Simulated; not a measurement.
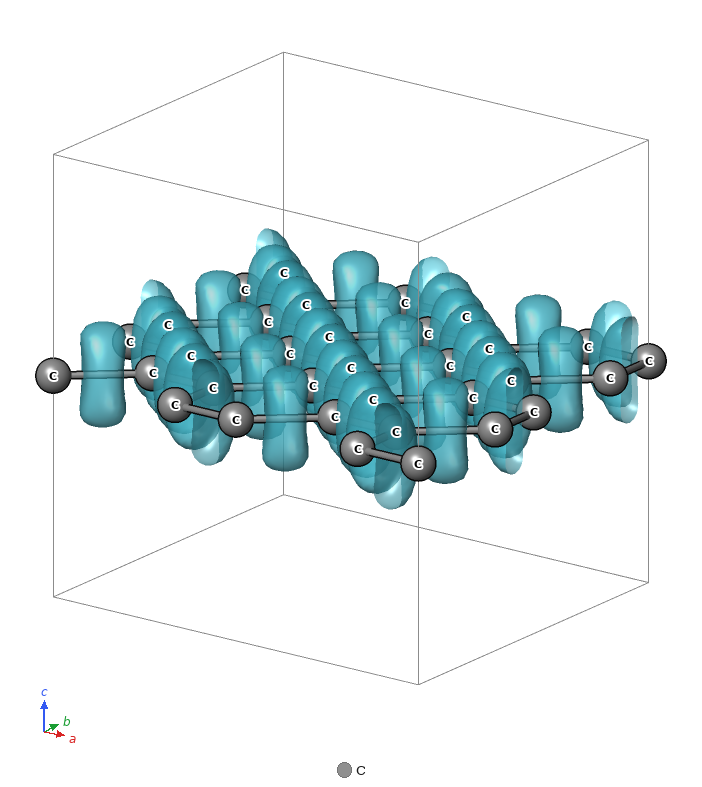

The picture shows: C (slab). Isosurface of the ELF at 0.75 (cyan), seen slightly off an axis. Only the valence region is drawn (cores and ρ < 0.01 e/Å³ removed). Sticks mark near contacts.

The calculation used DFT PBE+D3(BJ), scalar-relativistic, plane waves, PAW.

Core electrons are frozen (PAW), and the valence fields are smoothed inside the atomic spheres.

### Describe the localisation domains.

The surface consists of nine regions between bonded C–C atoms (shared pairs), counted in one cell of 6 atoms. Counts are for one cell; the picture repeats the cell along the surface. Along the contacts the grid gives the following. C–C (1.42 Å): the ELF peaks at about 0.95 between the atoms (a covalent bond).

Cost: the PBE+D3(BJ) single point behind this (6 atoms in its input) took 0.97 s (wall time) on 4 threads of Arm Neoverse V2, with a peak memory of 0.53 GiB. The host was shared with other jobs. The program was a development build.
